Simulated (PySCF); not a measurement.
**CuH2 (charge −1): single-point calculation**

System: CuH2, charge −1.
Method: RPA/STO-6G, RHF (PySCF 2.14.0).

A bond length was changed on purpose from its optimised value.

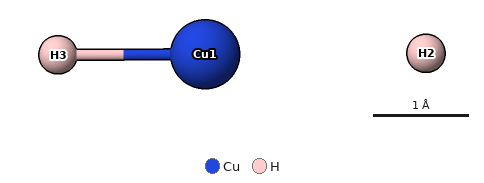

Figure 1. The structure as given in the input (ball-and-stick view, seen on its broad side; atoms are numbered from 1 in the order of the input). Sticks mark near contacts. Bond lengths as drawn: Cu–H 1.55 Å.

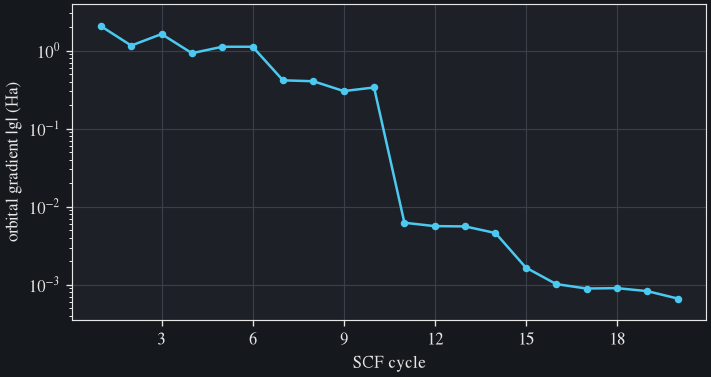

Figure 2. Convergence of the self-consistent field: orbital gradient |g| against the SCF cycle. All cycles printed in the log are drawn one after another.

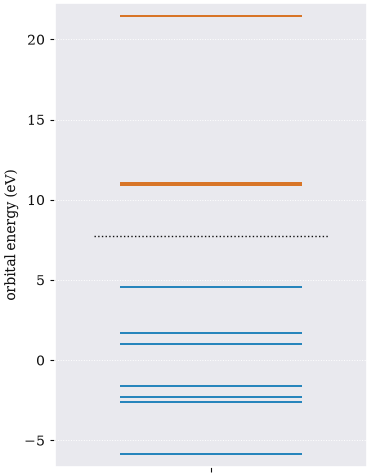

Figure 3. Orbital energies near the frontier (SCF reference); the dotted line parts filled from empty levels, and levels within 0.02 eV of each other stand side by side. Highest filled 4.59 eV, lowest empty 10.93 eV, 6.34 eV apart.

These pictures come from the run below.

**The input (run.py)**
```python
from pyscf import gto, scf
from pyscf.gw.rpa import RPA

mol = gto.M(
    atom='''
Cu       0.009026       0.010976      -0.776359
H       -0.017570      -0.021680       1.552660
H        0.026276       0.032476      -2.329039
''',
    basis='sto-6g',
    verbose=4,
    max_memory=1860,
    charge=-1,
)

mf = scf.RHF(mol)
mf.conv_tol = 1e-10
mf.kernel()
if not mf.converged:
    mf = mf.newton().run(mf.mo_coeff, mf.mo_occ)

rpa = RPA(mf, frozen=5)
rpa.kernel()
e_exx = mf.e_tot
e_tot = e_exx + rpa.e_corr
print(f'total energy: {e_tot:.8f} hartree')
```

Run as:
```bash
OMP_NUM_THREADS=1 python run.py
```

**The program's output**
```
PySCF version 2.14.0

[INPUT] num. atoms = 3
[INPUT] num. electrons = 32
[INPUT] charge = -1
[INPUT] spin (= nelec alpha-beta = 2S) = 0
[INPUT] symmetry False subgroup None
[INPUT] Mole.unit = angstrom
[INPUT] Symbol           X                Y                Z      unit          X                Y                Z       unit  Magmom
[INPUT]  1 Cu     0.009026000000   0.010976000000  -0.776359000000 AA    0.017056668000   0.020741633943  -1.467105884341 Bohr   0.0
[INPUT]  2 H     -0.017570000000  -0.021680000000   1.552660000000 AA   -0.033202488009  -0.040969262381   2.934102164567 Bohr   0.0
[INPUT]  3 H      0.026276000000   0.032476000000  -2.329039000000 AA    0.049654443649   0.061370745621  -4.401245843431 Bohr   0.0

nuclear repulsion = 16.6064158110709
number of shells = 10
number of NR pGTOs = 120
number of NR cGTOs = 20
basis = sto-6g
ecp = {}

******** <class 'pyscf.scf.hf.RHF'> ********
method = RHF
initial guess = minao
damping factor = 0
level_shift factor = 0
DIIS = <class 'pyscf.scf.diis.CDIIS'>
diis_start_cycle = 1
diis_space = 8
diis_damp = 0
SCF conv_tol = 1e-10
SCF conv_tol_grad = None
SCF max_cycles = 50
direct_scf = True
direct_scf_tol = 1e-13
Set gradient conv threshold to 1e-05
Initial guess from minao.
init E= -1628.77556038105
  HOMO = -0.0872632531780217  LUMO = -0.0858064904260796  gap/eV = 0.03964
cycle= 1 E= -1628.1285329344  delta_E= 0.647  |g|= 2.06  |ddm|= 4.71
  HOMO = -0.271337922389148  LUMO = -0.246128626788573  gap/eV = 0.68598
cycle= 2 E= -1628.96165707702  delta_E= -0.833  |g|= 1.16  |ddm|= 5.14
  HOMO = 0.39219025878214  LUMO = 0.590742229000797  gap/eV = 5.40287
cycle= 3 E= -1627.29085826775  delta_E= 1.67  |g|= 1.63  |ddm|= 5.24
  HOMO = 0.255498066378779  LUMO = 0.29631606726592  gap/eV = 1.11071
cycle= 4 E= -1630.60048729159  delta_E= -3.31  |g|= 0.927  |ddm|= 4.44
  HOMO = 0.0594526857810809  LUMO = 0.217846007549424  gap/eV = 4.31010
cycle= 5 E= -1630.35028576552  delta_E= 0.25  |g|= 1.12  |ddm|= 0.636
  HOMO = 0.0614402629524538  LUMO = 0.218418515291952  gap/eV = 4.27160
cycle= 6 E= -1630.35683041299  delta_E= -0.00654  |g|= 1.12  |ddm|= 0.0127
  HOMO = 0.184598909415524  LUMO = 0.236244920838646  gap/eV = 1.40536
cycle= 7 E= -1630.99031198747  delta_E= -0.633  |g|= 0.416  |ddm|= 1.89
  HOMO = 0.204376244958824  LUMO = 0.237858445420873  gap/eV = 0.91110
cycle= 8 E= -1630.99042136239  delta_E= -0.000109  |g|= 0.405  |ddm|= 0.299
  HOMO = 0.205010423852175  LUMO = 0.257236038749765  gap/eV = 1.42113
cycle= 9 E= -1631.03016926462  delta_E= -0.0397  |g|= 0.303  |ddm|= 0.48
  HOMO = 0.201584721045037  LUMO = 0.272740260315944  gap/eV = 1.93624
cycle= 10 E= -1631.04188286027  delta_E= -0.0117  |g|= 0.337  |ddm|=  1.4
  HOMO = 0.202334098544706  LUMO = 0.286263739573826  gap/eV = 2.28384
[... cycles 11 to 40 left out ...]
cycle= 41 E= -1631.18452593066  delta_E= -0.000104  |g|= 0.00623  |ddm|= 0.105
  HOMO = 0.169255703165855  LUMO = 0.400357811297297  gap/eV = 6.28861
cycle= 42 E= -1631.18448238184  delta_E= 4.35e-05  |g|= 0.00564  |ddm|= 0.0283
  HOMO = 0.169449681982257  LUMO = 0.399780643090078  gap/eV = 6.26762
cycle= 43 E= -1631.18444913877  delta_E= 3.32e-05  |g|= 0.00559  |ddm|= 0.0362
  HOMO = 0.168696111599251  LUMO = 0.400210747711167  gap/eV = 6.29983
cycle= 44 E= -1631.18428248771  delta_E= 0.000167  |g|= 0.0046  |ddm|= 0.0788
  HOMO = 0.169056608662316  LUMO = 0.401766095163733  gap/eV = 6.33235
cycle= 45 E= -1631.18425793919  delta_E= 2.45e-05  |g|= 0.00166  |ddm|= 0.0438
  HOMO = 0.168779295226176  LUMO = 0.401678935397437  gap/eV = 6.33752
cycle= 46 E= -1631.18424184349  delta_E= 1.61e-05  |g|= 0.00102  |ddm|= 0.0369
  HOMO = 0.168708347707357  LUMO = 0.401525592294728  gap/eV = 6.33528
cycle= 47 E= -1631.18424074572  delta_E= 1.1e-06  |g|= 0.000895  |ddm|= 0.0123
  HOMO = 0.168693234395869  LUMO = 0.401527405735713  gap/eV = 6.33574
cycle= 48 E= -1631.18424121541  delta_E= -4.7e-07  |g|= 0.000905  |ddm|= 0.00183
  HOMO = 0.16870175164543  LUMO = 0.401524059047653  gap/eV = 6.33542
cycle= 49 E= -1631.18423820141  delta_E= 3.01e-06  |g|= 0.000829  |ddm|= 0.00632
  HOMO = 0.168652588381684  LUMO = 0.401537304097847  gap/eV = 6.33712
cycle= 50 E= -1631.18423237393  delta_E= 5.83e-06  |g|= 0.000666  |ddm|= 0.0145
SCF not converged.
SCF energy = -1631.18423237393

******** <class 'pyscf.soscf.newton_ah.SecondOrderRHF'> ********
method = SecondOrderRHF
initial guess = minao
damping factor = 0
level_shift factor = 0
DIIS = <class 'pyscf.scf.diis.CDIIS'>
diis_start_cycle = 1
diis_space = 8
diis_damp = 0
SCF conv_tol = 1e-10
SCF conv_tol_grad = None
SCF max_cycles = 50
direct_scf = True
direct_scf_tol = 1e-13
******** <class 'pyscf.scf.hf.RHF'> Newton solver flags ********
SCF tol = 1e-10
conv_tol_grad = None
max. SCF cycles = 50
direct_scf = True
direct_scf_tol = 1e-13
max_cycle_inner = 12
max_stepsize = 0.05
ah_start_tol = 1e+09
ah_level_shift = 0
ah_conv_tol = 1e-12
ah_lindep = 1e-14
ah_start_cycle = 1
ah_max_cycle = 40
ah_grad_trust_region = 2.5
kf_interval = 4
kf_trust_region = 5
canonicalization = True
Set conv_tol_grad to 1e-05
  HOMO = 0.168657978662123  LUMO = 0.401532665938484  gap/eV = 6.33684
Initial guess E= -1631.18423237393  |g|= 0.000666359
macro= 0  E= -1631.18422677973  delta_E= 5.5942e-06  |g|= 0.000666359  1 KF 8 JK
macro= 1  E= -1631.18422629932  delta_E= 4.8041e-07  |g|= 7.05551e-06  3 KF 14 JK
macro= 2  E= -1631.18422629925  delta_E= 7.59428e-11  |g|= 7.07198e-06  1 KF 4 JK
Canonicalize SCF orbitals
macro X = 3  E=-1631.18422629925  |g|= 7.07198e-06  total 6 KF 30 JK
converged SCF energy = -1631.18422629925
ETB for H: l = 0, exps = 0.200224856 * 2^n , n = 0..8
ETB for Cu: l = 0, exps = 0.1438389248 * 2^n , n = 0..17
ETB for Cu: l = 1, exps = 0.1438389248 * 2^n , n = 0..16
ETB for Cu: l = 2, exps = 0.1438389248 * 2^n , n = 0..14
ETB for Cu: l = 3, exps = 0.4689278865078315 * 2^n , n = 0..10
ETB for Cu: l = 4, exps = 1.528747264 * 2^n , n = 0..6

WARN: Even tempered Gaussians are generated as DF auxbasis for  H Cu

******** <class 'pyscf.gw.rpa.RPA'> ********
method = RPA
nocc = 11  nmo = 15
frozen orbitals = 5
mem_avail = 1731.82  mem_blk = 0.00  auxlen = 302

******** <class 'pyscf.df.df.DF'> ********
auxbasis = auxmol.basis = {'H': [[0, [np.float64(51.257563136), 1]], [0, [np.float64(25.628781568), 1]], [0, [np.float64(12.814390784), 1]], [0, [np.float64(6.407195392), 1]], [0, [np.float64(3.203597696), 1]], [0, [np.float64(1.601798848), 1]], [0, [np.float64(0.800899424), 1]], [0, [np.float64(0.400449712), 1]], [0, [np.float64(0.200224856), 1]]], 'Cu': [[0, [np.float64(18853.2555513856), 1]], [0, [np.float64(9426.6277756928), 1]], [0, [np.float64(4713.3138878464), 1]], [0, [np.float64(2356.6569439232), 1]], [0, [np.float64(1178.3284719616), 1]], [0, [np.float64(589.1642359808), 1]], [0, [np.float64(294.5821179904), 1]], [0, [np.float64(147.2910589952), 1]], [0, [np.float64(73.6455294976), 1]], [0, [np.float64(36.8227647488), 1]], [0, [np.float64(18.4113823744), 1]], [0, [np.float64(9.2056911872), 1]], [0, [np.float64(4.6028455936), 1]], [0, [np.float64(2.3014227968), 1]], [0, [np.float64(1.1507113984), 1]], [0, [np.float64(0.5753556992), 1]], [0, [np.float64(0.2876778496), 1]], [0, [np.float64(0.1438389248), 1]], [1, [np.float64(9426.6277756928), 1]], [1, [np.float64(4713.3138878464), 1]], [1, [np.float64(2356.6569439232), 1]], [1, [np.float64(1178.3284719616), 1]], [1, [np.float64(589.1642359808), 1]], [1, [np.float64(294.5821179904), 1]], [1, [np.float64(147.2910589952), 1]], [1, [np.float64(73.6455294976), 1]], [1, [np.float64(36.8227647488), 1]], [1, [np.float64(18.4113823744), 1]], [1, [np.float64(9.2056911872), 1]], [1, [np.float64(4.6028455936), 1]], [1, [np.float64(2.3014227968), 1]], [1, [np.float64(1.1507113984), 1]], [1, [np.float64(0.5753556992), 1]], [1, [np.float64(0.2876778496), 1]], [1, [np.float64(0.1438389248), 1]], [2, [np.float64(2356.6569439232), 1]], [2, [np.float64(1178.3284719616), 1]], [2, [np.float64(589.1642359808), 1]], [2, [np.float64(294.5821179904), 1]], [2, [np.float64(147.2910589952), 1]], [2, [np.float64(73.6455294976), 1]], [2, [np.float64(36.8227647488), 1]], [2, [np.float64(18.4113823744), 1]], [2, [np.float64(9.2056911872), 1]], [2, [np.float64(4.6028455936), 1]], [2, [np.float64(2.3014227968), 1]], [2, [np.float64(1.1507113984), 1]], [2, [np.float64(0.5753556992), 1]], [2, [np.float64(0.2876778496), 1]], [2, [np.float64(0.1438389248), 1]], [3, [np.float64(480.18215578401947), 1]], [3, [np.float64(240.09107789200974), 1]], [3, [np.float64(120.04553894600487), 1]], [3, [np.float64(60.022769473002434), 1]], [3, [np.float64(30.011384736501217), 1]], [3, [np.float64(15.005692368250608), 1]], [3, [np.float64(7.502846184125304), 1]], [3, [np.float64(3.751423092062652), 1]], [3, [np.float64(1.875711546031326), 1]], [3, [np.float64(0.937855773015663), 1]], [3, [np.float64(0.4689278865078315), 1]], [4, [np.float64(97.839824896), 1]], [4, [np.float64(48.919912448), 1]], [4, [np.float64(24.459956224), 1]], [4, [np.float64(12.229978112), 1]], [4, [np.float64(6.114989056), 1]], [4, [np.float64(3.057494528), 1]], [4, [np.float64(1.528747264), 1]]]}
Lowest orbital energy difference:  2.3282e-01
E(RPA) = -1631.27728704227  E_corr = -0.093094779037327  E_hf = -1631.18419226324
total energy: -1631.27732108 hartree
```

**Results in brief**

| quantity | value |
| --- | --- |
| outcome | converged |
| total energy | −1631.277321 hartree |
| SCF energy | −1631.184226 hartree |
| correlation energy | −0.093095 hartree |
| basis functions | 20 |
| HOMO of the SCF reference | 4.59 eV |
| LUMO of the SCF reference | 10.93 eV |
| hardware | 1 thread of Intel Xeon @ 2.90GHz (Ice Lake), 16 GiB of memory available, shared host |
| wall time | 1.3 s |
| peak memory | 0.12 GiB |

**Remarks**

Also noted for this run: dipole of an ion depends on the origin.
